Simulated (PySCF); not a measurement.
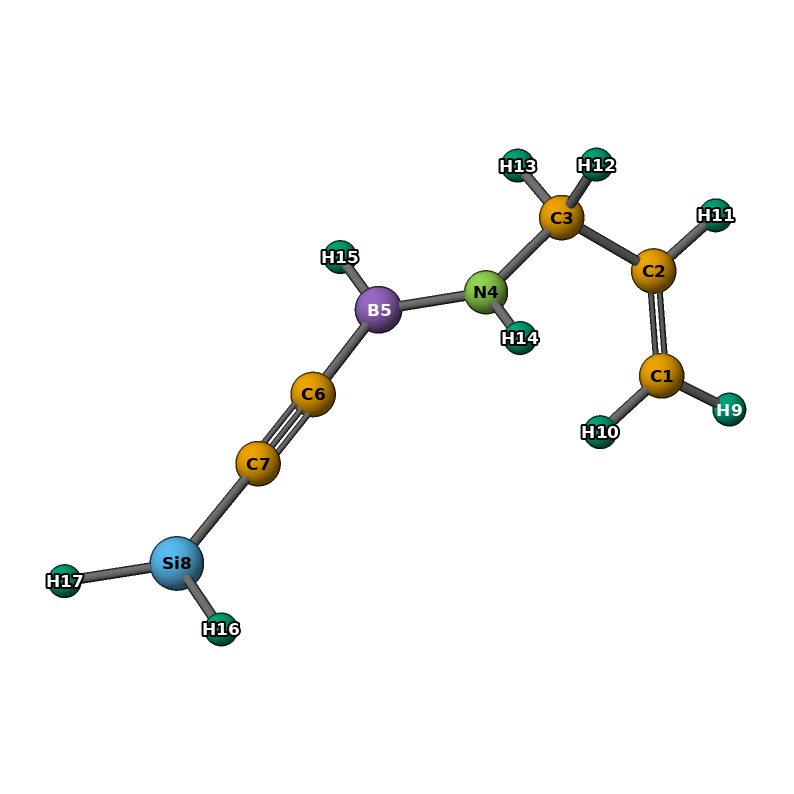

The questions are on Mulliken spin populations. Charge 0, doublet. Computed geometry: GFN2-xTB optimisation. No frequency run is at hand to confirm it as a minimum. Level of theory: UKS B3LYP, pcH-1 on B C H N Si, non-relativistic (PySCF 2.14.0).

List the Mulliken spin populations.

```
atom  value (e)
  C1       0.00
  C2       0.00
  C3       0.00
  N4       0.05
  B5       0.00
  C6       0.29
  C7      −0.18
 Si8       0.94
  H9       0.00
 H10       0.00
 H11       0.00
 H12       0.00
 H13       0.00
 H14       0.00
 H15       0.00
 H16      −0.05
 H17      −0.05
```

Mulliken values depend strongly on the basis set. The geometry is semi-empirical. Around B, Si such bond lengths and angles can be off by a tenth of an ångström or more and by several degrees, and values that hang on the shape move with them.

Time and hardware: the PySCF run behind this (17 atoms in its input) took 2.4 min of wall time on one thread of Intel Xeon at 2.7 GHz, with a peak memory of 0.98 GiB. The host was shared with other jobs.
